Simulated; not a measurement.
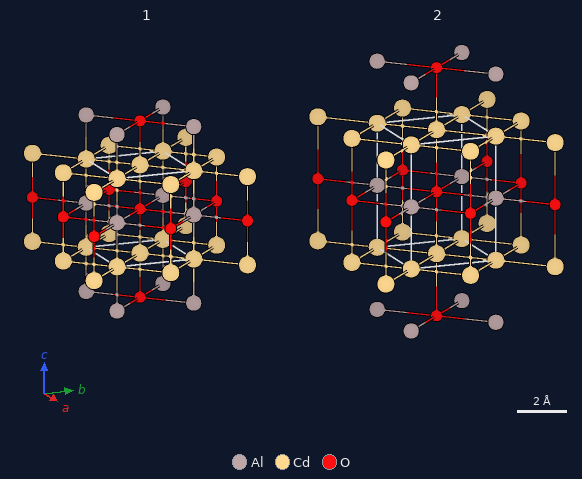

Two geometries of solid AlCd2O (a generated structure, set up in P4/mmm) (coarse preliminary run), drawn at one scale. One is the start of a relaxation, the other its converged end. A ball-and-stick model of the cell of the calculation, seen slightly off an axis.

Computed with an electronic-structure code, DFT PBE, scalar-relativistic, plane waves, PAW. Settings: plane-wave cutoff 420 eV; k-point mesh 6 × 6 × 4; occupations gaussian; smearing width 0.1 eV; no spin polarisation; cell and atoms relaxed; force threshold 0.04 eV/Å; at most 70 steps.

Question: Which geometry has the lower energy?

Answer: Structure 2 is the relaxed one. Over 11 accepted moves (14 points after the start) the energy falls by 3055 meV per atom. All forces vanish by symmetry, so only the cell relaxes. Pressure: 163.91 GPa at the start and 0.03 GPa at the end. The SCF was repeated 3 times at an unchanged geometry on a basis and grid sized afresh for the cell, which shifted the energy by 167 meV per atom at most. The atoms keep their places relative to the cell (all moves are under 0.005 Å). The volume changes by +71.1 %, with a = b 3.417 → 3.770 Å (+10.3 %), c 3.772 → 5.304 Å (+40.6 %). Near-neighbour distances that change, for instance: Cd–O 1.886 → 2.652 Å, Al–Cd 1.886 → 2.652 Å, Cd–Cd 2.416 → 2.666 Å, Al–O 2.416 → 2.666 Å. Near contacts open: Al–Cd (1.89 → 2.65 Å). The space group stays P4/mmm (No. 123). The run took 45 s on 1 thread of Arm Neoverse V1, with other jobs on the host, peak memory 0.36 GiB.

Limits of the set-up: the k-point mesh may be coarse for a cell with partly filled bands.
